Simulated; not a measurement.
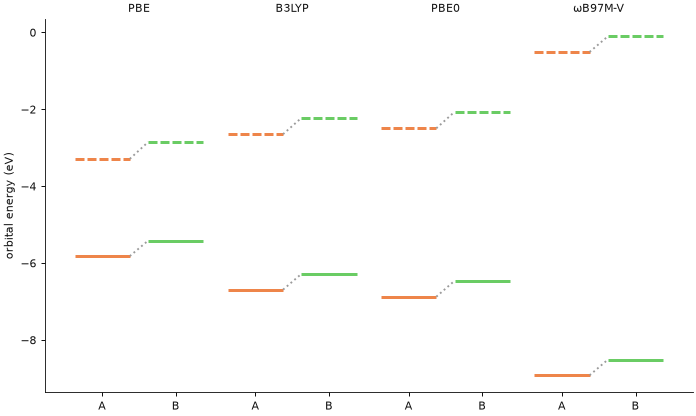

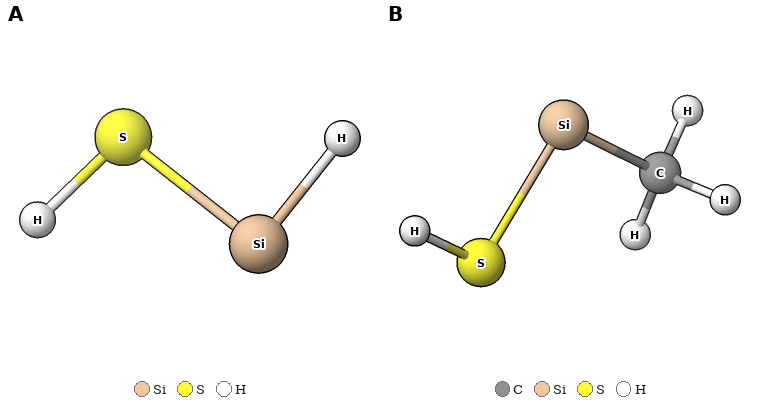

One change: A, SiH₂S (SMILES [SiH]S), becomes B, CH₄SSi (SMILES C[Si]S). H on Si is replaced by CH₃. HOMO (solid) and LUMO (dashed) computed in def2-TZVPP at PBE0-D4/def2-TZVP geometries, both minima by their frequencies, gas phase.

Question: What does the change do to HOMO and LUMO?

Answer: PBE: the HOMO rises by 0.40 eV, the LUMO rises by 0.44 eV, and the separation goes from 2.53 to 2.56 eV. B3LYP: the HOMO rises by 0.41 eV, the LUMO rises by 0.42 eV, and the separation goes from 4.04 to 4.06 eV. PBE0: the HOMO rises by 0.42 eV, the LUMO rises by 0.43 eV, and the separation goes from 4.38 to 4.40 eV. ωB97M-V: the HOMO rises by 0.41 eV, the LUMO rises by 0.41 eV, and the separation goes from 8.41 to 8.41 eV.

Question: Do the functionals agree on the effect?

Answer: They agree on the direction for both levels; the HOMO shift lies between 0.40 and 0.42 eV and the LUMO shift between 0.41 and 0.44 eV, while the separations themselves differ by up to 5.9 eV between functionals.
